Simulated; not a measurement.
## Single-point calculation, with input and output: Rh

The run: single-point calculation of Rh (Fm-3m, 1 atom in the cell). Method and program: DFT, LDA, PAW with the program's default frozen-core files, scalar-relativistic, no spin polarisation.

Its volume is 0.45 times that of the source entry. It belongs to a series of runs on one base structure; here: volume scaled by 0.45, PAW files, ecut 250. Figures and captions count atoms from 1; the log counts them from 0 in places.

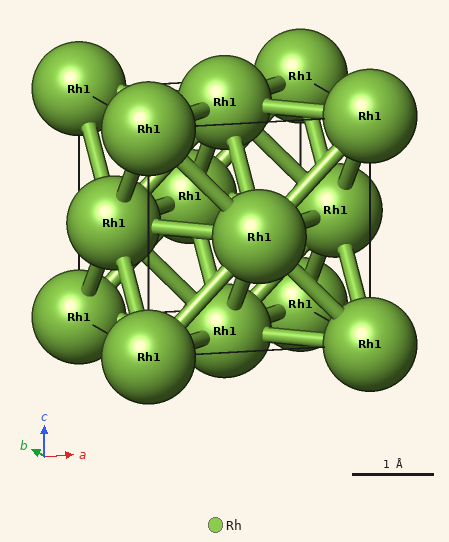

Figure 1. The structure (ball-and-stick view of the cell 4 times as large as that of the calculation, set on its symmetry axes, seen slightly off an axis; atoms are numbered from 1 in the order of the input). An atom can appear more than once, as a periodic image.

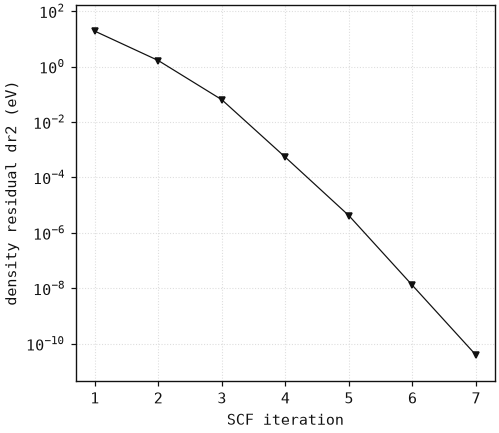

Figure 2. Convergence of the self-consistent field: density residual dr2 against the SCF iteration. The residual falls at every step.

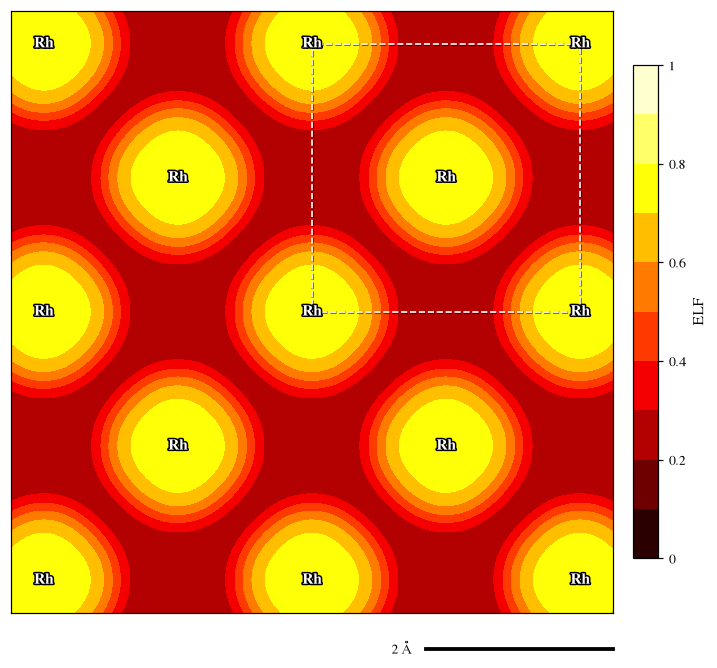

Figure 3. ELF on the (100) plane of the conventional cell. The section cuts through Rh sites. Rh–Rh (2.03 Å): the ELF is about 0.25 at the midpoint (no localised pair between them). The strong features right at Rh lie inside the PAW spheres (semicore, d or f shells) and say nothing about bonding. In a PAW calculation such maps are meaningful between the atoms, not at the nuclei.

The input that produced these results follows, with the program's output.

## Input
```yaml
crystal:
  lattice:
    - [0.0, 1.4382321524, 1.4382321524]
    - [1.4382321524, 0.0, 1.4382321524]
    - [1.4382321524, 1.4382321524, 0.0]
  atoms:
    - { symbol: Rh, position: [0.0, 0.0, 0.0] }
kpoints:
  mp_grid: { grid: [17, 17, 17] }
scf:
  occupations: { method: fermi_dirac, width: 0.05 }
hamiltonian:
  xc: lda
  pseudopotentials: { kind: paw }
output:
  forces: true
  stress: true
  eigenvalues: true
  write_density: true
  write_potential: true
  elf: true
  volumetric_format: npy
basis:
  ecutwfc: 250
```

Command:
```bash
dft run input.yaml --threads 1 --pin off --max-ram 2048MiB --backend cpu --events-out ev --progress --plain --runs-dir out
```

## The program's output
```
Warning: basis.ecutwfc = 250 eV is below the records' recommended 420 eV, and the density's cutoff is lower with it unless basis.ecutrho_ratio is high enough to keep the records' density cutoff: compare with a run at a higher cutoff
Engine: dft, x86_64-unknown-linux-gnu
Pseudopotentials: kind: paw
Pseudopotential: Rh, paw, valence charge 17, recommended cutoff 420 eV (normal), Rh.paw
Functional definition: SPW92
  exchange = slater_x
  correlation = pw_c
Crystal: 1 atoms, lattice volume = 5.950 Å³
Basis set: ecut = 250 eV, 59 PW (Γ)
Bands: 13, of which v1, the nominal top of the filled ones, is band 9 counted from 1 (8 counted from 0)
Symmetry: 48 space group operations
Space group: Fm-3m (ITA 225), of the structure as read, at distance tolerance 1.8e-5 Å
k-points: 165 of 4913
Non-local potential: Rh, projectors of the file, l = 0: 3, l = 1: 2, l = 2: 2, l = 3: 1
PAW form: soft (Blöchl's): semilocal exchange-correlation on the pseudo side does not see the compensation charge
PAW frozen core: Rh, regenerated for the run's functional, and the local potential with it (the file was generated under x = pbe(κ = 0.804, μ = 0.2195149727645171), c = pbe(β = 0.06672455060314922))
PAW one-centre angular grid: Rh, 590 points (default); XC on 64 Gauss nodes
Initial density: superposition of atomic densities (neutral atoms: chi_scale 0, normalization atom), corrected by the library's trained network
Initial wavefunctions: pseudopotential atomic-orbital guess
Functional: x = slater, c = lda
SCF iter   1: F=—  HF=-6266.507447 eV  |F-HF|=—  |Δ(HF+E_count)|=         —  Δρ=8.12e-1  dr2=1.90e1  ethr=1.77e-3  ⟨swp⟩=5.1  Hψ=11484  notcnv=0
preconditioner: auto → none  [metal: Δε(μ)=0.017 eV  Ē_g=46.028 eV  σ=0.050 eV  W_gap=0.08  n_scr=0 (ndim 8)  ℏωp=59.0 eV  f_vac=0.000  D(μ)=0.74/eV (n_scr^D=14)]
SCF iter   2: F=—  HF=-6259.637804 eV  |F-HF|=—  |Δ(HF+E_count)|=    6.87e0  Δρ=2.96e-1  dr2=1.65e0  ethr=1.77e-3  ⟨swp⟩=3.1  Hψ=6153  notcnv=0  defer=43
SCF iter   3: F=—  HF=-6259.153390 eV  |F-HF|=—  |Δ(HF+E_count)|=   4.84e-1  Δρ=6.60e-2  dr2=6.35e-2  ethr=1.77e-3  ⟨swp⟩=2.3  Hψ=4855  notcnv=0  defer=48
SCF iter   4: F=—  HF=-6259.146404 eV  |F-HF|=—  |Δ(HF+E_count)|=   6.99e-3  Δρ=5.40e-3  dr2=5.34e-4  ethr=3.74e-4  ⟨swp⟩=2.1  Hψ=2916  notcnv=0  defer=52
SCF iter   5: F=—  HF=-6259.146447 eV  |F-HF|=—  |Δ(HF+E_count)|=   4.36e-5  Δρ=5.24e-4  dr2=4.18e-6  ethr=3.14e-6  ⟨swp⟩=2.2  Hψ=3091  notcnv=0  defer=52
SCF iter   6: F=—  HF=-6259.146446 eV  |F-HF|=—  |Δ(HF+E_count)|=   1.49e-6  Δρ=2.19e-5  dr2=1.27e-8  ethr=5.88e-10  ⟨swp⟩=10.5  Hψ=14799  notcnv=0
SCF iter   7: F=-6259.146446 eV  HF=-6259.146446 eV  |F-HF|=1.09e-11  |Δ(HF+E_count)|=   5.56e-9  Δρ=1.58e-6  dr2=3.87e-11  ethr=7.46e-11  ⟨swp⟩=4.8  Hψ=10270  notcnv=0
SCF 1 converged in 7 iterations: F = -6259.146446 eV  dr2 = 3.87e-11
  greatest PAW one-centre occupation: 1.025 electrons in one spin orbital (limit 2), on the Rh atom at site 0 (counted from 0), in its partial waves of l = 1
SCF converged after 7 iterations
Free energy (F): -6259.146446 eV
Harris-Foulkes:  -6259.146446 eV  (|F-HF|=1.09e-11)
Internal energy: -6259.143849 eV  (E = F + TS)
E sigma→0 (E₀):  -6259.145148 eV
Entropy (-TS):   -0.002596 eV (-2.596 meV/atom)
Fermi energy:    59.157138 eV
--- Per-component energies (eV) ---
  E_band       = 436.782225
  E_kinetic    = 650.007487
  E_local      = -521.141464  (includes V_loc(G=0)·N_el)
  E_nonlocal   = 384.490421
  E_hartree    = 258.241334
  E_xc         = -238.224744
  E_vxc        = -301.388357  (∫ρ·V_xc dr)
  E_paw        = -3476.591693  (= ΣΔE_a)
  E_vpaw       = -291.673883  (= ΣTr[D̂ρ^β])
  E_aug_tail   = 0.005260  (compensation charges beyond the density's cutoff)
  E_ewald      = -3316.552934
  E_core_change = 0.622482  (= ΣΔE_core)
  E_smearing   = -0.002596  (= −TS)
  E_closure    = -0.000000  (closes the sum)
  Σ components = -6259.146446   (vs F -6259.146446, Δ=0.00e0)
--- Forces (eV/Å), atoms counted from 1 ---
  atom   1  Rh    -0.00000000     0.00000000     0.00000000
  max |Σ_I F_I| component: 1.31e-31 eV/Å
--- Stress (GPa, compression-positive) ---
     1721.555138       0.000000      -0.000000
       -0.000000    1721.555138       0.000000
       -0.000000       0.000000    1721.555138
  P = ⅓ Tr σ = 1721.5551 GPa (17215.551 kbar)
--- Band table (eV; the first three rows and the last of 165) ---
  k-point 0: bands = ["-27.3043", "10.5943", "10.5943", "10.5943", "46.3079", "47.9847", "47.9847", "47.9847", "55.2768", "55.2768", "68.6833", "79.9275", "79.9275"]
  k-point 1: bands = ["-27.2239", "10.2484", "10.5547", "10.5547", "46.6200", "47.8376", "48.1599", "48.1599", "55.0963", "55.0963", "69.3582", "78.9848", "80.5445"]
  k-point 2: bands = ["-26.9904", "9.2868", "10.4436", "10.4436", "46.4730", "48.5361", "48.6087", "48.6087", "54.7034", "54.7034", "71.1136", "77.1940", "82.3026"]
  k-point 164: bands = ["-23.6937", "4.3731", "4.9013", "7.0948", "43.2599", "47.0381", "48.7075", "53.8460", "62.6328", "77.8606", "79.4121", "81.2185", "83.4735"]
```

## File rho_z.tsv
```
# z_ang	rho[e/angstrom^3]
# format = dft-planar-average/11
# lattice	0.000000000	1.438232152	1.438232152
# lattice	1.438232152	0.000000000	1.438232152
# lattice	1.438232152	1.438232152	0.000000000
# sites	1
# site	45	0.000000000	0.000000000	0.000000000
0.000000	4.521737e0
0.169497	4.287087e0
0.338995	3.651852e0
0.508492	2.816127e0
0.677989	2.026256e0
0.847486	1.468215e0
1.016984	1.264903e0
1.186481	1.468215e0
1.355978	2.026256e0
1.525476	2.816127e0
1.694973	3.651852e0
1.864470	4.287087e0
```

## File v_z.tsv
```
# z_ang	v_es[eV]	v_tot[eV]
# format = dft-planar-average/11
# xc	lda
# density_cutoff_ev	1000
# datasets	Rh=:simpson_from_first_knot:soft:shift=-1665270
# lattice	0.000000000	1.438232152	1.438232152
# lattice	1.438232152	0.000000000	1.438232152
# lattice	1.438232152	1.438232152	0.000000000
# sites	1
# site	45	0.000000000	0.000000000	0.000000000
0.000000	7.312265e0	-1.489409e1
0.169497	8.893963e0	-1.300394e1
0.338995	1.338227e1	-7.644847e0
0.508492	2.002987e1	2.651780e-1
0.677989	2.758280e1	9.185258e0
0.847486	3.400997e1	1.670024e1
1.016984	3.661138e1	1.972240e1
1.186481	3.400997e1	1.670024e1
1.355978	2.758280e1	9.185258e0
1.525476	2.002987e1	2.651780e-1
1.694973	1.338227e1	-7.644847e0
1.864470	8.893963e0	-1.300394e1
```

## Results in brief

- outcome: converged
- space group (tolerance 0.01 Å): Fm-3m (225)
- electrons treated: 17
- free energy: −6259.1464 eV
- Fermi energy: 59.157 eV
- pressure: 1721.56 GPa
- largest force (length of the vector): under 0.001 eV/Å
- hardware: 1 thread of Intel Xeon (Granite Rapids), 32 GiB of memory available, shared host
- wall time: 1.3 s
- peak memory: 0.32 GiB

## Remarks

Warnings of the run: the cutoff is below the recommended one.
